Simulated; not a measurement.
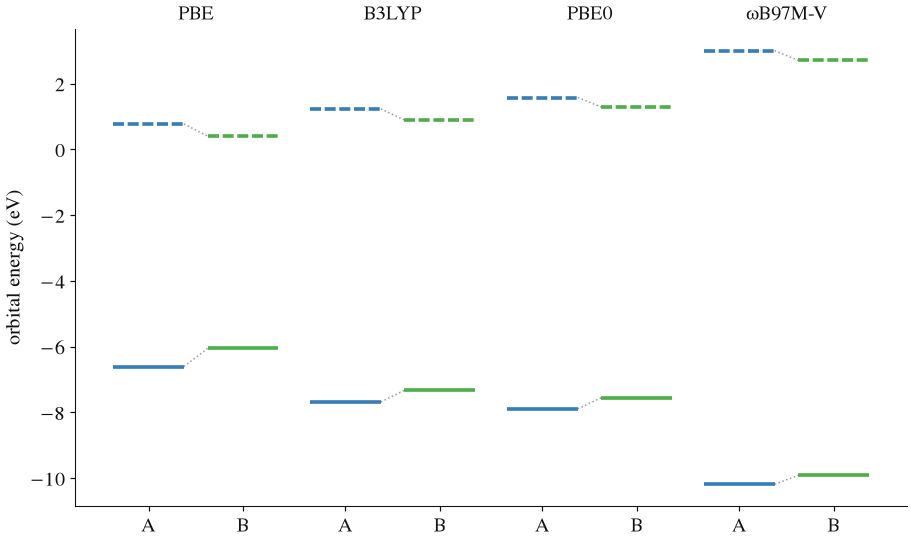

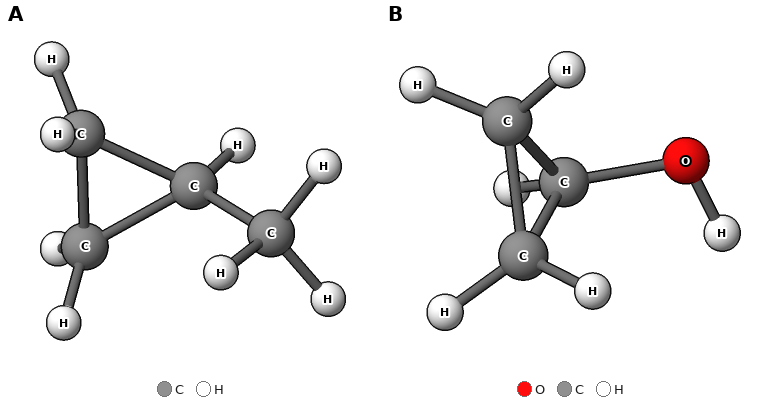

One change: A, C₄H₈ (SMILES CC1CC1), becomes B, C₃H₆O (SMILES OC1CC1). CH₃ on C is replaced by OH. HOMO (solid) and LUMO (dashed) computed in def2-TZVPP at PBE0-D4/def2-TZVP geometries, both minima by their frequencies, gas phase. Empty levels above zero depend strongly on the basis.

> What does the change do to HOMO and LUMO?

PBE: the HOMO rises by 0.55 eV, the LUMO falls by 0.37 eV, and the separation goes from 7.38 to 6.46 eV. B3LYP: the HOMO rises by 0.36 eV, the LUMO falls by 0.34 eV, and the separation goes from 8.91 to 8.22 eV. PBE0: the HOMO rises by 0.34 eV, the LUMO falls by 0.29 eV, and the separation goes from 9.47 to 8.84 eV. ωB97M-V: the HOMO rises by 0.27 eV, the LUMO falls by 0.30 eV, and the separation goes from 13.19 to 12.62 eV.

> Do the functionals agree on the effect?

They agree on the direction for both levels; the HOMO shift lies between 0.27 and 0.55 eV and the LUMO shift between −0.37 and −0.29 eV, while the separations themselves differ by up to 6.2 eV between functionals.
